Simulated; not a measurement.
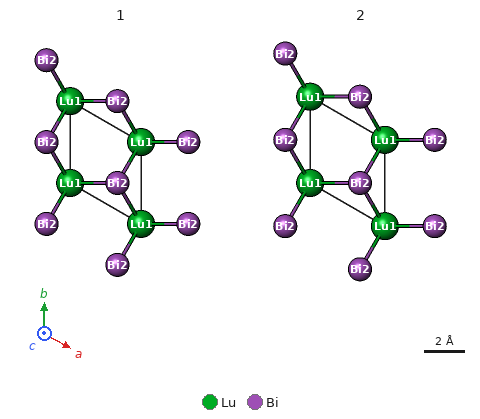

Two geometries of crystalline LuBi (built on the WC type) (coarse preliminary run), drawn at one scale. One is the start of a relaxation, the other its converged end. The picture is a ball-and-stick view of the cell of the calculation, seen along the c axis.

Level of theory: DFT PBE, scalar-relativistic, plane waves, PAW. Set-up: plane-wave cutoff 420 eV; k-point mesh 6 × 6 × 6; occupations gaussian; smearing width 0.05 eV; no spin polarisation; cell and atoms relaxed; force threshold 0.03 eV/Å; at most 60 steps.

### Which geometry has the lower energy?

Structure 2 is the relaxed one. The atoms keep their places relative to the cell (all moves are under 0.005 Å). The volume changes by +6.8 %, with a = b 4.115 → 4.338 Å (+5.4 %), c 4.016 → 3.858 Å (−3.9 %). Among the contacts that change: Lu1–Bi2 3.111 → 3.162 Å. Among the angles between lasting bonds that change: Bi2–Lu1–Bi2 80.4° → 75.2°, Lu1–Bi2–Lu1 80.4° → 75.2°, Bi2–Lu1–Bi2 82.8° → 86.6°. The space group stays P-6m2 (No. 187). The energy falls by 38.5 meV per atom in 3 accepted moves (4 points after the start). All forces vanish by symmetry, so only the cell relaxes. Pressure: 3.15 GPa at the start and 0.00 GPa at the end. The SCF was repeated once at an unchanged geometry on a basis and grid sized afresh for the cell, which shifted the energy by 0.6 meV per atom at most. The run took 17 s on 2 threads of Arm Neoverse V2, with other jobs on the host, peak memory 0.38 GiB.
